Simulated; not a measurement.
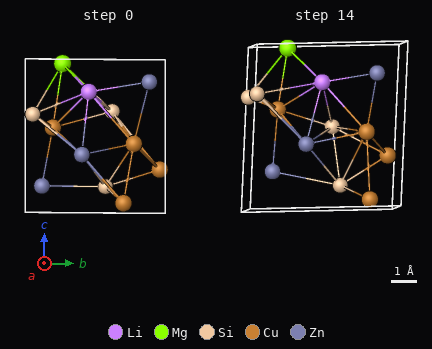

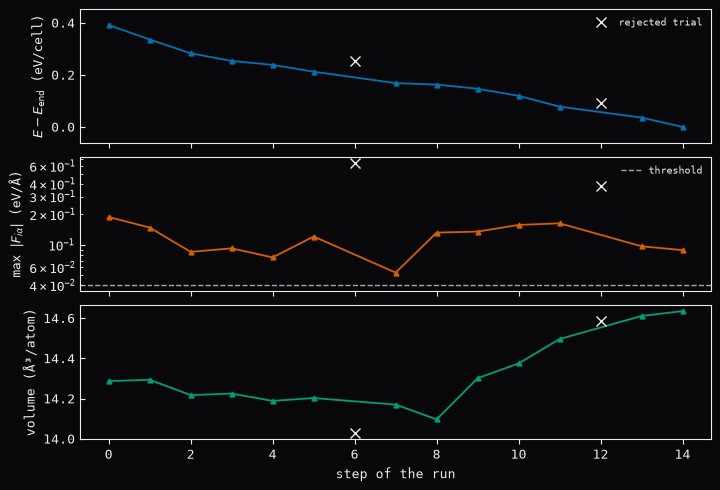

First and last geometry of a relaxation of a crystal of LiMgZn3Cu4Si3 (a generated structure, set up in P1) (coarse preliminary run), with the history of the run. Style: ball-and-stick. Shown: the cell of the calculation, along the a axis.

Case: elements placed on the hcp lattice with unlike neighbours, relaxed further on a centred mesh.

These are results of an electronic-structure code, DFT PBE, scalar-relativistic, plane waves, PAW, not measurements. (plane-wave cutoff 420 eV; k-point mesh 5 × 4 × 3; occupations gaussian; smearing width 0.1 eV; no spin polarisation; cell and atoms relaxed; force threshold 0.04 eV/Å; at most 25 steps)

> Did the run converge, and what did it change?

The run was cut off at its time limit before the relaxation converged, so the last structure is only a point on the way. Over 12 accepted moves (14 points after the start) the energy falls by 0.392 eV per cell of the calculation. The largest force component goes from 0.19 to 0.089 eV/Å. The pressure goes from 0.34 to 0.10 GPa. The line search rejected the trial steps at points 6, 12 of the run. The largest move relative to the cell is that of a Si atom, 1.11 Å along [1 −1 −3]. By element the largest moves are Si 1.11 Å, Zn 0.67 Å, Cu 0.61 Å, Mg 0.20 Å, Li 0.18 Å. The volume changes by +2.4 %, with a 4.724 → 4.368 Å (−7.6 %), b 6.035 → 6.556 Å (+8.6 %), c 6.631 → 7.089 Å (+6.9 %), α 85.1° → 81.3°, β 72.2° → 71.1°, γ 72.3° → 66.2°. Among the contacts that change: Cu–Si 2.601 → 3.984 Å, Si–Zn 3.890 → 2.689 Å, Zn–Zn 2.619 → 3.793 Å, Si–Zn 2.707 → 3.668 Å. Among the angles between lasting bonds that change: Cu–Si–Zn 104.3° → 155.8°, Li–Si–Zn 130.9° → 86.3°, Cu–Si–Zn 150.0° → 112.4°. The space group stays P1 (No. 1).

```tsv
step	E − E(0), meV/atom	largest force component, eV/Å	pressure, GPa	volume, Å³/atom	note
0	0.00	0.1888	0.34	14.287	
1	-4.64	0.1483	0.14	14.293	
2	-9.05	0.0854	0.33	14.217	
3	-11.50	0.0926	-0.01	14.225	
4	-12.75	0.0753	0.09	14.189	
5	-14.94	0.1211	-0.29	14.203	
6	-11.63	0.6444	1.25	14.027	rejected
7	-18.61	0.0533	-0.16	14.170	
8	-19.07	0.1323	0.51	14.097	
9	-20.41	0.1354	-0.26	14.301	
10	-22.67	0.1576	-0.31	14.375	
11	-26.14	0.1634	-0.09	14.496	
12	-25.13	0.3837	0.47	14.584	rejected
13	-29.63	0.0970	-0.28	14.611	
14	-32.64	0.0889	0.10	14.635
```

The PBE cell relaxation behind this (12 atoms in its input) was stopped at its time limit after 7 min of wall time on 4 threads of Arm Neoverse V1, with a peak memory of 0.83 GiB. Command: `dft run input.yaml --threads 4 --pin off --max-ram 9216MiB --backend cpu --events-out ev --progress --plain --runs-dir out`. The host was shared, so the time is rough. The program was a development build.
